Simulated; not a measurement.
# Simulated STM of Cu(111)-(2x2)-Te, top site, part 3 of 3

What would an STM show on Cu(111)-(2x2)-Te, top site at several biases?

Plane-wave DFT, PBEsol, built-in PAW (the session's first sound run).

So far, work function, upper face (eV): step 2 (relaxation, PBEsol) 4.89; step 3 (band densities for the images, PBEsol) 4.87; step 4 (another functional: hamiltonian.xc = "pbe") 4.83.

### 5. Another functional: hamiltonian.xc = "lda"

This step: plane-wave DFT, LDA, built-in PAW; Tersoff-Hamann images, but for the change named below.

The geometry is kept and the functional is LDA; other changes against the main runs: but for the change named below files.

input.yaml reads:

```yaml
crystal:
  lattice:
    - [5.1053109602, 0.0, 0.0]
    - [2.5526554801, 4.4213289857, 0.0]
    - [0.0, 0.0, 26.0061739527]
  atoms:
    - { symbol: Cu, position: [0.0, 0.0, 0.3268454643] }
    - { symbol: Cu, position: [0.0, 0.5, 0.3268454643] }
    - { symbol: Cu, position: [0.5, 0.0, 0.3268454643] }
    - { symbol: Cu, position: [0.5, 0.5, 0.3268454643] }
    - { symbol: Cu, position: [0.1666666667, 0.1666666667, 0.4069892977] }
    - { symbol: Cu, position: [0.1666666667, 0.6666666667, 0.4069892977] }
    - { symbol: Cu, position: [0.6666666667, 0.1666666667, 0.4069892977] }
    - { symbol: Cu, position: [0.6666666667, 0.6666666667, 0.4069892977] }
    - { symbol: Cu, position: [0.3333333333, 0.3333333333, 0.4872848241] }
    - { symbol: Cu, position: [0.3419338251, 0.8290330874, 0.4840995919] }
    - { symbol: Cu, position: [0.8290330874, 0.3419338251, 0.4840995919] }
    - { symbol: Cu, position: [0.8290330874, 0.8290330874, 0.4840995919] }
    - { symbol: Cu, position: [0.0, 0.0, 0.554343208] }
    - { symbol: Cu, position: [-0.0016506404, 0.5008253202, 0.5670548095] }
    - { symbol: Cu, position: [0.5008253202, -0.0016506404, 0.5670548095] }
    - { symbol: Cu, position: [0.5008253202, 0.5008253202, 0.5670548095] }
    - { symbol: Te, position: [0.0, 0.0, 0.6443018796] }
kpoints:
  mp_grid: { grid: [12, 12, 1] }
hamiltonian:
  xc: lda
scf:
  occupations: { method: fermi_dirac, width: 0.05 }
  convergence: { dr2_threshold: 1.0e-09 }
  n_extra_bands: 33
efield:
  axis: 3
  dipole_correction: true
  ramp_position: 0.97
  ramp_width: 0.06
output:
  band_densities: [{ e_range: [-1.0, 0] }, { e_range: [0, 1.0] }]
  write_potential: true
  write_density: true
  volumetric_format: npy
```

Command:

```sh
$ dft run input.yaml --threads 4 --pin off --max-ram 12288MiB --backend cpu --events-out ev --progress --plain --runs-dir out
```

Numbers of over 12 decimals in the logs are rounded to 6 here.

Output:

```text
[...]
Crystal: 17 atoms, lattice volume = 587.018 Å³
Basis set: ecut = 420 eV, 11553 PW (Γ)
Bands: 193, of which v1, the nominal top of the filled ones, is band 160 counted from 1 (159 counted from 0)
Symmetry: 6 space group operations
[...]
k-points: 19 of 144 (time reversal used)
[...]
SCF iter   1: F=—  HF=-111713.886993 eV  |F-HF|=—  |Δ(HF+E_count)|=         —  Δρ=1.25e-2  dr2=4.78e-1  ethr=1.77e-3  p=-0.010 e·Å  D=-2.98e-3 V/Å  ΔV_dip=0.08 eV  dr2_dipole=1.10e-2  V_vac-E_F(+/−)=5.18/5.10 eV  ⟨swp⟩=7.1  Hψ=15056  notcnv=0  defer=327
[...]
SCF iter  14: F=-111713.782854 eV  HF=-111713.782854 eV  |F-HF|=2.07e-9  |Δ(HF+E_count)|=   7.87e-9  Δρ=3.68e-7  dr2=4.96e-10  ethr=1.00e-12  p=0.010 e·Å  D=3.02e-3 V/Å  ΔV_dip=-0.08 eV  dr2_dipole=2.14e-11  V_vac-E_F(+/−)=5.06/5.14 eV  ⟨swp⟩=16.4  Hψ=16022  notcnv=0
SCF 1 converged in 14 iterations: F = -111713.782854 eV  dr2 = 4.96e-10
[...]
SCF converged after 14 iterations
Free energy (F): -111713.782854 eV
[...]
Internal energy: -111713.723309 eV  (E = F + TS)
E sigma→0 (E₀):  -111713.753082 eV
Entropy (-TS):   -0.059544 eV (-3.503 meV/atom)
Fermi energy:    2.568093 eV
Dipole field:    D = 0.003024 V/Å  (p = 0.009809 e·Å, saw-weighted, corrected)
Work function:   Φ+ = 5.0627 eV   Φ− = 5.1414 eV
[...]
--- Band table (eV; the first three rows and the last of 19) ---
  k-point 0: bands = [... 156 lower, 2.0180, 2.3391, 2.5980, 2.5980, 3.3176, 3.5245, 3.5245, 3.7182, ... 29 higher]
  k-point 1: bands = [... 156 lower, 2.0481, 2.2464, 2.4322, 2.5742, 2.9220, 3.2599, 3.4267, 3.7844, ... 29 higher]
  k-point 2: bands = [... 156 lower, 1.6568, 2.1826, 2.4121, 2.5266, 2.5634, 3.0415, 3.3278, 3.6583, ... 29 higher]
  k-point 18: bands = [... 156 lower, 1.3964, 1.4310, 1.4412, 2.4624, 2.4729, 2.9861, 4.4567, 4.4718, ... 29 higher]
--- Band densities, each state counted as filled ---
  window                                       electrons  max residual (eV)  cut levels
  e_range: [-1, 0]                              6.958333             3.4e-6           0
  e_range: [0, 1]                               5.097222             4.4e-4           0
```

Wall time 2.3 min (4 threads of Arm Neoverse V1, shared host); peak memory 3.6 GiB; 9.3 min of CPU time.

Numbers from this step:

```yaml
energy_at_zero_smearing: -111713.7531 eV
work_function_upper_face: 5.063 eV
work_function_lower_face: 5.141 eV
dipole_along_the_normal: 0.009809 e·Å
decay_constant_at_minus_1_v: 1.330 Å⁻¹
decay_constant_at_plus_1_v: 1.220 Å⁻¹
step_between_the_vacuum_levels: -0.07865 eV
```

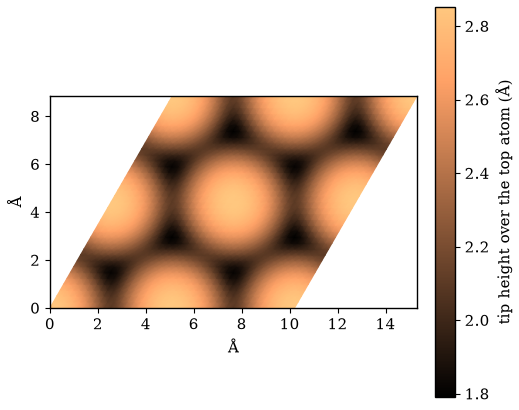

Tip height over the top atom over a1 and a2. Constant current at the density 3.588e-04 e/Å^3, sample bias -1 V. The cell is repeated, with its origin at the lower left corner.

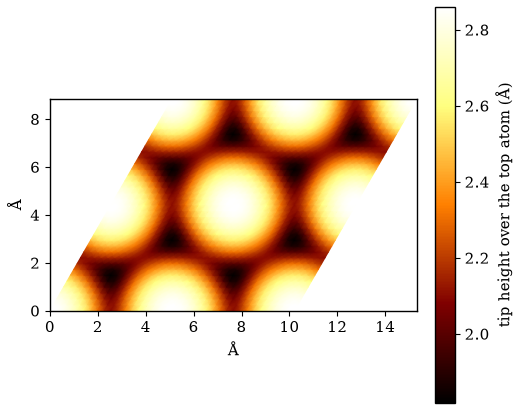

Tip height over the top atom over a1 and a2. Constant current at the density 2.964e-04 e/Å^3, sample bias +1 V. The cell is repeated, with its origin at the lower left corner.

The work function comes to 5.06 eV, +0.19 eV from the first level.

### 6. A changed input

This step: plane-wave DFT, PBEsol, built-in PAW; Tersoff-Hamann images.

A run with a changed input: it repeats the earlier run that gave the images with kpoints.mp_grid.grid from [12, 12, 1] to [4, 4, 1]; its output block differs too.

Edit input.yaml of step 5 so:

```diff
@@ -24,5 +24,5 @@
 kpoints:
-  mp_grid: { grid: [12, 12, 1] }
+  mp_grid: { grid: [4, 4, 1] }
 hamiltonian:
-  xc: lda
+  xc: pbesol
 scf:
```

Output:

```text
[...]
Crystal: 17 atoms, lattice volume = 587.018 Å³
Basis set: ecut = 420 eV, 11553 PW (Γ)
Bands: 193, of which v1, the nominal top of the filled ones, is band 160 counted from 1 (159 counted from 0)
Symmetry: 6 space group operations
[...]
k-points: 4 of 16 (time reversal used)
[...]
SCF iter   1: F=—  HF=-112317.717502 eV  |F-HF|=—  |Δ(HF+E_count)|=         —  Δρ=1.08e-2  dr2=6.54e-1  ethr=1.77e-3  p=-0.010 e·Å  D=-2.98e-3 V/Å  ΔV_dip=0.08 eV  dr2_dipole=6.56e-3  V_vac-E_F(+/−)=4.92/4.84 eV  ⟨swp⟩=6.8  Hψ=3137  notcnv=0  defer=68
[...]
SCF iter  15: F=-112317.625858 eV  HF=-112317.625858 eV  |F-HF|=1.02e-10  |Δ(HF+E_count)|=   6.33e-9  Δρ=3.77e-7  dr2=7.70e-10  ethr=1.00e-12  p=-0.003 e·Å  D=-1.06e-3 V/Å  ΔV_dip=0.03 eV  dr2_dipole=2.27e-11  V_vac-E_F(+/−)=4.79/4.77 eV  ⟨swp⟩=15.0  Hψ=3693  notcnv=0
SCF 1 converged in 15 iterations: F = -112317.625858 eV  dr2 = 7.70e-10
[...]
SCF converged after 15 iterations
Free energy (F): -112317.625858 eV
[...]
Internal energy: -112317.572887 eV  (E = F + TS)
E sigma→0 (E₀):  -112317.599373 eV
Entropy (-TS):   -0.052970 eV (-3.116 meV/atom)
Fermi energy:    2.869191 eV
Dipole field:    D = -0.001059 V/Å  (p = -0.003436 e·Å, saw-weighted, corrected)
Work function:   Φ+ = 4.7940 eV   Φ− = 4.7665 eV
[...]
--- Band table (eV) ---
  k-point 0: bands = [... 156 lower, 2.2416, 2.5855, 2.8539, 2.8539, 3.5883, 3.8060, 3.8060, 3.9987, ... 29 higher]
  k-point 1: bands = [... 156 lower, 1.9723, 2.0396, 2.6739, 2.7944, 3.1388, 3.1576, 3.5457, 3.6531, ... 29 higher]
  k-point 2: bands = [... 156 lower, 2.0141, 2.3618, 2.6337, 2.7810, 2.7994, 3.2699, 3.5530, 4.2199, ... 29 higher]
  k-point 3: bands = [... 156 lower, 1.4767, 1.9198, 1.9926, 2.3741, 3.0824, 3.4210, 4.2227, 4.9521, ... 29 higher]
--- Band densities, each state counted as filled ---
  window                                       electrons  max residual (eV)  cut levels
  e_range: [-1, 0]                              8.375000             2.2e-6           0
  e_range: [0, 1]                               5.625000             3.1e-4           0
```

It took 33 s on 4 threads; peak memory 2 GiB.

```csv
quantity,this run,earlier run,difference
"work function, upper face (eV)",4.794,4.871,-0.077
"work function, lower face (eV)",4.766,4.908,-0.14
dipole along the normal (e·Å),-0.003436,0.004624,-0.0081
decay constant at -1 V (Å⁻¹),1.316,1.305,0.011
"corrugation at -1 V, setpoint from 2.5 Å (Å)",1.121,1.146,-0.025
decay constant at +1 V (Å⁻¹),1.128,1.193,-0.065
"corrugation at +1 V, setpoint from 2.5 Å (Å)",0.9451,1.096,-0.15
```

What moves beyond 0.01 in its unit (for the dipole 0.5 % and 5e-5 e·Å, for corrugations under 0.1 Å a tenth of their size): dipole along the normal (-0.00806 e·Å), corrugation at +1 V, setpoint from 2.5 Å (-0.151 Å), work function, lower face (-0.142 eV), work function, upper face (-0.0769 eV) and decay constant at +1 V (-0.0648 Å⁻¹), among others.

The change shows in the results, which are not taken further.

### 7. The same run with other settings

Another changed input: it repeats the earlier run that gave the images with crystal.symmetry to detect: false and basis.ecutwfc to 400 eV; its output block differs too.

Edit input.yaml of step 6 so:

```diff
@@ -23,4 +23,5 @@
     - { symbol: Te, position: [0.0, 0.0, 0.6443018796] }
+  symmetry: { detect: false }
 kpoints:
-  mp_grid: { grid: [4, 4, 1] }
+  mp_grid: { grid: [12, 12, 1] }
 hamiltonian:
@@ -41 +42,3 @@
   volumetric_format: npy
+basis:
+  ecutwfc: "400 eV"
```

Output:

```text
Warning: basis.ecutwfc = 400 eV is below the records' recommended 420 eV, and the density's cutoff is lower with it unless basis.ecutrho_ratio is high enough to keep the records' density cutoff: compare with a run at a higher cutoff
[...]
Crystal: 17 atoms, lattice volume = 587.018 Å³
Basis set: ecut = 400 eV, 10627 PW (Γ)
Bands: 193, of which v1, the nominal top of the filled ones, is band 160 counted from 1 (159 counted from 0)
Symmetry: 1 space group operations
k-points: 74 of 144 (time reversal used)
[...]
SCF iter   1: F=—  HF=-112317.810659 eV  |F-HF|=—  |Δ(HF+E_count)|=         —  Δρ=1.10e-2  dr2=4.26e-1  ethr=1.77e-3  p=-0.010 e·Å  D=-2.98e-3 V/Å  ΔV_dip=0.08 eV  dr2_dipole=1.09e-4  V_vac-E_F(+/−)=4.93/4.86 eV  ⟨swp⟩=7.0  Hψ=58749  notcnv=0  defer=1266
[...]
SCF iter  14: F=-112317.732379 eV  HF=-112317.732379 eV  |F-HF|=2.17e-9  |Δ(HF+E_count)|=   1.69e-9  Δρ=3.41e-7  dr2=6.37e-10  ethr=1.00e-12  p=0.005 e·Å  D=1.43e-3 V/Å  ΔV_dip=-0.04 eV  dr2_dipole=7.48e-12  V_vac-E_F(+/−)=4.87/4.91 eV  ⟨swp⟩=16.8  Hψ=65492  notcnv=0
SCF 1 converged in 14 iterations: F = -112317.732379 eV  dr2 = 6.37e-10
[...]
SCF converged after 14 iterations
Free energy (F): -112317.732379 eV
[...]
Internal energy: -112317.673177 eV  (E = F + TS)
E sigma→0 (E₀):  -112317.702778 eV
Entropy (-TS):   -0.059201 eV (-3.482 meV/atom)
Fermi energy:    2.791604 eV
Dipole field:    D = 0.001430 V/Å  (p = 0.004638 e·Å, saw-weighted, corrected)
Work function:   Φ+ = 4.8709 eV   Φ− = 4.9081 eV
[...]
--- Band table (eV; the first three rows and the last of 74) ---
  k-point 0: bands = [... 156 lower, 2.2174, 2.5299, 2.7975, 2.7975, 3.5267, 3.7360, 3.7360, 3.9742, ... 29 higher]
  k-point 1: bands = [... 156 lower, 2.2558, 2.4533, 2.6362, 2.7799, 3.1343, 3.4708, 3.6368, 3.9915, ... 29 higher]
  k-point 2: bands = [... 156 lower, 1.8801, 2.3996, 2.6285, 2.7434, 2.7743, 3.2566, 3.5389, 3.8687, ... 29 higher]
  k-point 73: bands = [... 156 lower, 1.9983, 2.3230, 2.5711, 2.7139, 2.7189, 3.2311, 3.5168, 4.1845, ... 29 higher]
--- Band densities, each state counted as filled ---
  window                                       electrons  max residual (eV)  cut levels
  e_range: [-1, 0]                              7.208333             3.9e-6           0
  e_range: [0, 1]                               5.097222             3.8e-4           0
```

The job ended after 8.8 min (4 threads; peak memory 7.7 GiB; 35 min of CPU time).

This step gave:

- energy at zero smearing: -112317.7028 eV
- work function, upper face: 4.871 eV
- work function, lower face: 4.908 eV
- dipole along the normal: 0.004638 e·Å
- decay constant at -1 V: 1.305 Å⁻¹
- decay constant at +1 V: 1.193 Å⁻¹
- step between the vacuum levels: -0.03719 eV

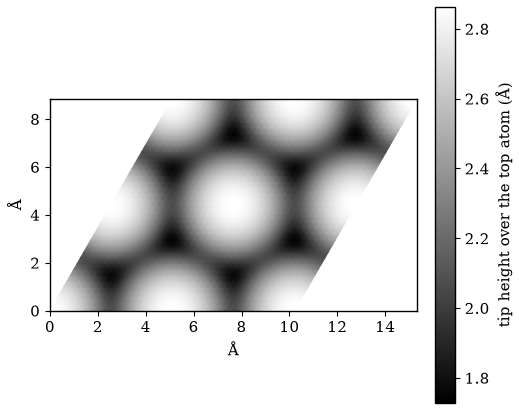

Tip height over the top atom over a1 and a2. Constant current at the density 3.580e-04 e/Å^3, sample bias -1 V. The cell is repeated, with its origin at the lower left corner.

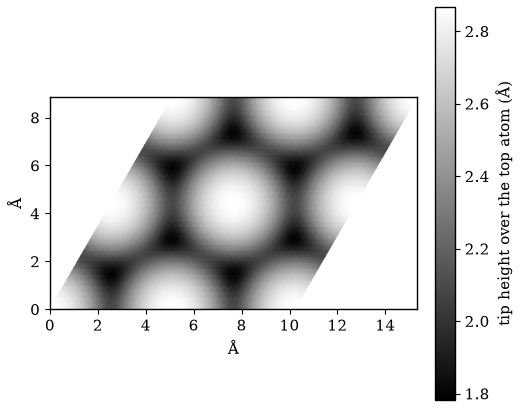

Tip height over the top atom over a1 and a2. Constant current at the density 2.827e-04 e/Å^3, sample bias +1 V. The cell is repeated, with its origin at the lower left corner.

```csv
quantity,this run,earlier run,difference
"work function, upper face (eV)",4.871,4.871,-1.9e-5
"work function, lower face (eV)",4.908,4.908,9.1e-5
dipole along the normal (e·Å),0.004638,0.004624,1.4e-5
decay constant at -1 V (Å⁻¹),1.305,1.305,8.9e-6
"corrugation at -1 V, setpoint from 2.5 Å (Å)",1.146,1.146,-4.9e-5
decay constant at +1 V (Å⁻¹),1.193,1.193,1.2e-4
"corrugation at +1 V, setpoint from 2.5 Å (Å)",1.096,1.096,-3.9e-5
```

Nothing in the table moves by 0.01 in its unit (for the dipole 0.5 % and 5e-5 e·Å).

### 8. What came out

```json
{
  "work function": "4.87 eV",
  "filled states, sample bias -0.3 V, setpoint the mean density at 2.5 Å": "corrugation 1.3 Å, highest over Te",
  "filled states, sample bias -0.3 V, setpoint the mean density at 4 Å": "corrugation 0.62 Å, highest over Te",
  "filled states, sample bias -1 V, setpoint the mean density at 2.5 Å": "corrugation 1.1 Å, highest over Te",
  "filled states, sample bias -1 V, setpoint the mean density at 4 Å": "corrugation 0.54 Å, highest over Te",
  "filled states, sample bias -2 V, setpoint the mean density at 2.5 Å": "corrugation 1.1 Å, highest over Te",
  "filled states, sample bias -2 V, setpoint the mean density at 4 Å": "corrugation 0.52 Å, highest over Te",
  "empty states, sample bias +0.3 V, setpoint the mean density at 2.5 Å": "corrugation 1.2 Å, highest over Te",
  "empty states, sample bias +0.3 V, setpoint the mean density at 4 Å": "corrugation 0.54 Å, highest over Te",
  "empty states, sample bias +1 V, setpoint the mean density at 2.5 Å": "corrugation 1.1 Å, highest over Te",
  "empty states, sample bias +1 V, setpoint the mean density at 4 Å": "corrugation 0.48 Å, highest over Te",
  "empty states, sample bias +2 V, setpoint the mean density at 2.5 Å": "corrugation 0.99 Å, highest over Te",
  "empty states, sample bias +2 V, setpoint the mean density at 4 Å": "corrugation 0.39 Å, highest over Te"
}
```

The bright spots lie over Te in the filled states and over Te in the empty states, with corrugations from 0.39 to 1.3 Å. Between 3 and 5 Å the density falls as exp(−2κz) with κ from 1.03 to 1.32 Å⁻¹, so the current drops by a factor of 7.8 to 14 per ångström. The Tersoff-Hamann model takes an s-wave tip and leaves out forces between tip and sample. Images nearer than 3 Å are at the edge of what it can describe. The in-plane cell was held at the value typed in, not relaxed. Spin-orbit coupling is left out, which matters for the bands of elements this heavy.

[Logs are printed without paths, hosts, clocks, repeated set-up lines and the standing remarks that a program may print on its own settings, such as how far it seeks lower states.]

[Hosts, paths, dates, database ids (printed as entryN), source tags and the programs' standing remarks are cut or masked in the printed files.]
